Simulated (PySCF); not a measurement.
NMR shielding calculation, with input and output: C3H10FNSi2

C3H10FNSi2, computed with GIAO PBE0/pcSseg-1 NMR shielding, non-relativistic, gas phase (PySCF 2.14.0).

Some settings of this run were made unusual or wrong on purpose. The geometry comes from this level: GFN2-xTB, coordinate held.

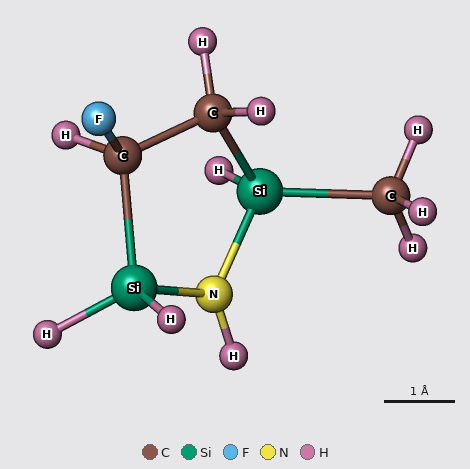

**Figure 1.** The structure (ball-and-stick view, seen at a tilt). Bond lengths as drawn: C–C 1.52 Å, C–F 1.40 Å, C–H 1.08 to 1.10 Å, C–Si 1.89 to 1.92 Å, H–N 1.00 Å, H–Si 1.46 to 1.47 Å and N–Si 1.73 to 1.74 Å.

Input
```
{"job": {"kind": "nmr", "xc": "PBE0", "basis": "pcSseg-1", "every": 1, "grid": 0, "pop": false}, "charge": 0, "multiplicity": 1}
C      2.329304    -0.518514    -0.981116
Si     0.864515     0.521838    -0.380310
C      0.197441     0.038412     1.330993
C     -1.297595     0.321995     1.326253
F     -1.919317    -0.361533     2.372327
Si    -2.042245    -0.148172    -0.377290
N     -0.592755     0.166471    -1.266587
H      3.211302    -0.325511    -0.380031
H      2.120071    -1.582806    -0.933142
H      2.576650    -0.274259    -2.008923
H      1.173182     1.960064    -0.468819
H      0.335898    -1.031233     1.498176
H      0.687839     0.553345     2.157119
H     -1.474968     1.381503     1.545604
H     -2.445944    -1.553995    -0.421988
H     -3.124125     0.754125    -0.772528
H     -0.592435     0.138462    -2.270995
```

The first line tells a small driver script what to run in PySCF; the rest is the geometry in Å.

Launched with:
```bash
OMP_NUM_THREADS=1 python <driver script> task.json out
```

Log
```
final grid: 14856 points
cycle   1  E = -853.2376180524  dE =  6.234e-01  |g| = 6.911e-01  |ddm| = 3.699e+00
cycle   2  E = -853.1713388415  dE =  6.628e-02  |g| = 9.177e-01  |ddm| = 1.279e+00
cycle   3  E = -853.3325883029  dE = -1.612e-01  |g| = 8.521e-02  |ddm| = 8.138e-01
cycle   4  E = -853.3339364999  dE = -1.348e-03  |g| = 3.602e-02  |ddm| = 1.065e-01
cycle   5  E = -853.3342415908  dE = -3.051e-04  |g| = 5.581e-03  |ddm| = 3.389e-02
cycle   6  E = -853.3342470816  dE = -5.491e-06  |g| = 2.174e-03  |ddm| = 6.922e-03
cycle   7  E = -853.3342479197  dE = -8.381e-07  |g| = 5.309e-04  |ddm| = 1.959e-03
cycle   8  E = -853.3342479752  dE = -5.552e-08  |g| = 1.134e-04  |ddm| = 6.020e-04
cycle   9  E = -853.3342479778  dE = -2.611e-09  |g| = 3.897e-05  |ddm| = 1.400e-04
cycle  10  E = -853.3342479782  dE = -3.702e-10  |g| = 8.759e-06  |ddm| = 4.168e-05
converged SCF energy = -853.3342479782

GIAO shielding tensors (ppm)
atom      isotropic    diamagn.    paramagn.     s11        s22        s33       span
  0 C      186.588     254.519     -67.931    177.053    188.192    194.520     17.467
  1 Si     353.185     881.122    -527.938    304.436    363.900    391.218     86.782
  2 C      164.437     255.781     -91.344    142.038    170.096    181.175     39.137
  3 C       96.940     249.210    -152.270     44.513     77.302    169.003    124.490
  4 F      409.019     472.420     -63.401    356.498    400.777    469.783    113.285
  5 Si     379.972     880.110    -500.138    349.195    369.403    421.316     72.121
  6 N      249.266     326.242     -76.976    227.732    233.574    286.491     58.760
  7 H       31.580      29.634       1.945     27.106     28.623     39.010     11.904
  8 H       31.418      31.744      -0.326     27.080     29.561     37.612     10.533
  9 H       31.242      29.560       1.682     26.888     28.629     38.210     11.322
 10 H       26.569      29.875      -3.306     23.067     24.436     32.204      9.137
 11 H       30.245      33.109      -2.863     26.645     29.159     34.932      8.286
 12 H       29.863      31.059      -1.195     25.566     27.892     36.132     10.566
 13 H       26.192      30.414      -4.221     22.991     27.479     28.107      5.117
 14 H       26.769      29.182      -2.413     23.432     24.400     32.475      9.043
 15 H       26.746      28.511      -1.765     23.307     24.259     32.673      9.366
 16 H       32.119      32.317      -0.197     22.831     28.812     44.714     21.883
```

Outcome

```json
{"quantity": "outcome", "value": "converged"}
{"quantity": "total energy", "value": "−853.334248 hartree"}
{"quantity": "HOMO", "value": "−7.30 eV"}
{"quantity": "LUMO", "value": "0.38 eV"}
{"quantity": "dipole moment", "value": "2.54 D"}
{"quantity": "isotropic shielding, C", "value": "96.9 to 186.6 ppm"}
{"quantity": "isotropic shielding, Si", "value": "353.2 to 380.0 ppm"}
{"quantity": "isotropic shielding, F", "value": "409.0 ppm"}
{"quantity": "isotropic shielding, N", "value": "249.3 ppm"}
{"quantity": "isotropic shielding, H", "value": "26.2 to 32.1 ppm"}
{"quantity": "hardware", "value": "1 CPU thread, shared host"}
{"quantity": "wall time", "value": "14 s"}
{"quantity": "peak memory", "value": "0.95 GiB"}
```

Diagnosis

Some settings of this run were drawn to be unusual or wrong; see grid = 0. It converged; results that depend on the unusual settings are not reference values.

Hardware used: one thread of AMD EPYC 7R43. The machine was shared with other jobs.
